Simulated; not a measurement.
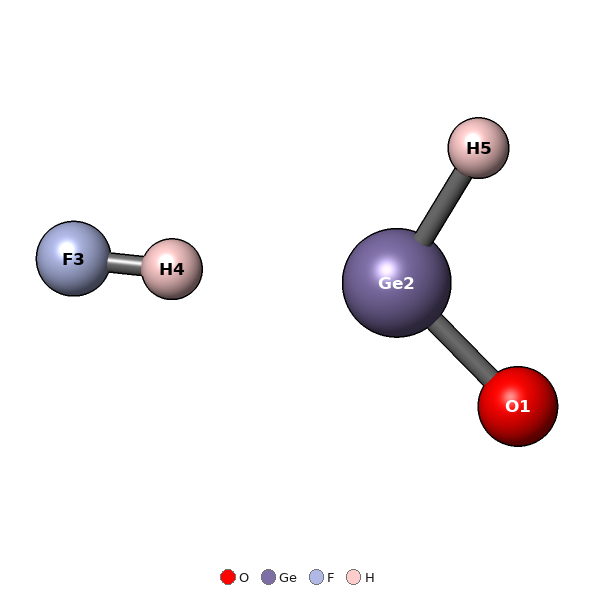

The species has charge −1 and is a spin singlet. The geometry was computed by an optimisation with PBE0-D4/def2-TZVPD. No frequency run is at hand to confirm it as a minimum.

Which atoms are bonded, and how long are the bonds?

```csv
bond,length (Å)
O1–Ge2,1.681
Ge2–H5,1.657
F3–H4,0.975
```

Run time: the PBE0-D4/def2-TZVPD run behind this (5 atoms in its input) took 30 s of wall time on 2 threads of Intel Xeon Platinum 8259CL. The host was shared, and the program was a development build.
